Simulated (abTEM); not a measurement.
# Intensity of 001 against tilt in AgB₂

AgB₂ (space group P6/mmm, No. 191), a = 3.019 Å and c = 4.069 Å. A beam of 300 keV electrons is tilted in steps through the Bragg condition of 001 (1.0 on the axis, a tilt of 2.42 mrad), in a multislice simulation (abTEM) with the atoms at rest. It is also turned 46 mrad off the zone axis [210], so that at the Bragg condition 67 % or more of the intensity stays in the row of reflections through the direct beam and 001.

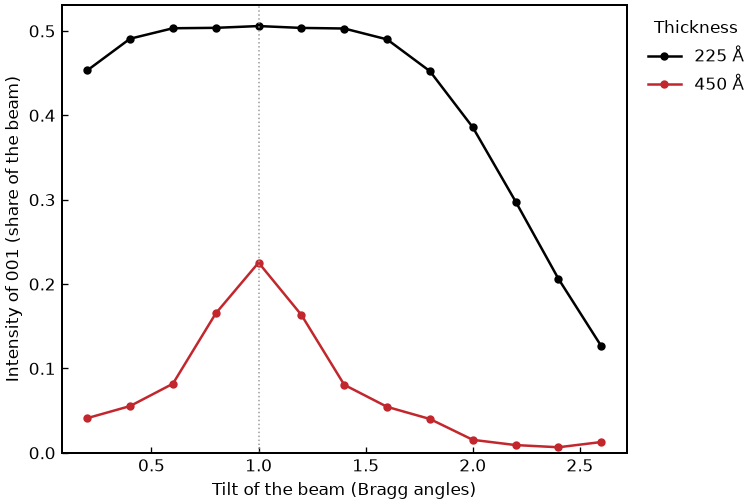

Behind 225 Å the curve is a single broad hump of 51 %. Behind 450 Å the highest value shown is 23 %, at the Bragg condition. The potential includes the change by bonding. With free atoms alone the curve for 450 Å would differ by up to 51 % of its highest value; such differences let electron diffraction measure bonding. The structure is taken as given: this run doesn't tell whether it is the form that the compound takes at room conditions.

Run time: 85 s on 1 thread of Intel Xeon at 2.80GHz (Skylake/Cascade Lake), shared host (abTEM, rocking curves, AgB2).
